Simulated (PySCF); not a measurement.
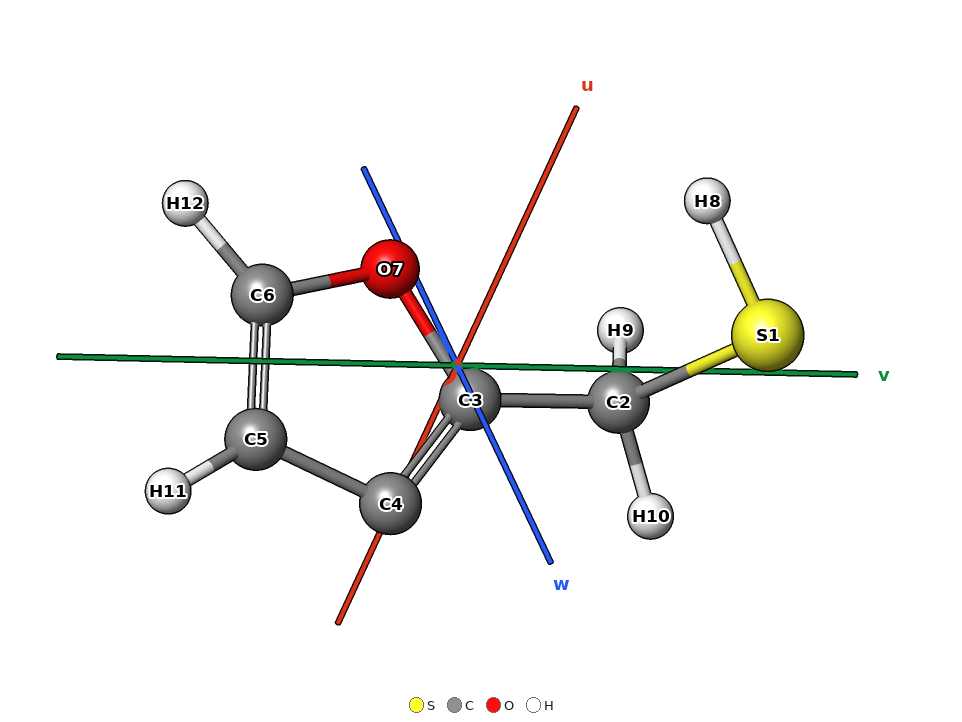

The lines u, v and w are the principal axes of the g tensor. Charge 0, doublet. The computed structure is the end point of a GFN2-xTB optimisation. No frequency run is at hand to confirm it as a minimum. Method: UKS B3LYP, pcH-1 on C H O S, non-relativistic, mean-field spin-orbit, GIAO (PySCF 2.14.0).

### Along which axis does g lie farthest from the free-electron value?

Along v (nearly parallel to the C2–C3 bond): the shift is −896 ppm.

Give the principal values and shifts.

| axis | g | shift (ppm) |
| --- | --- | --- |
| u | 2.00258 | 258 |
| v | 2.00142 | −896 |
| w | 2.00242 | 98 |

The PySCF run behind this (12 atoms in its input) took 54 s of wall time on one thread of Arm Neoverse V2, with a peak memory of 0.91 GiB. The host was shared with other jobs.
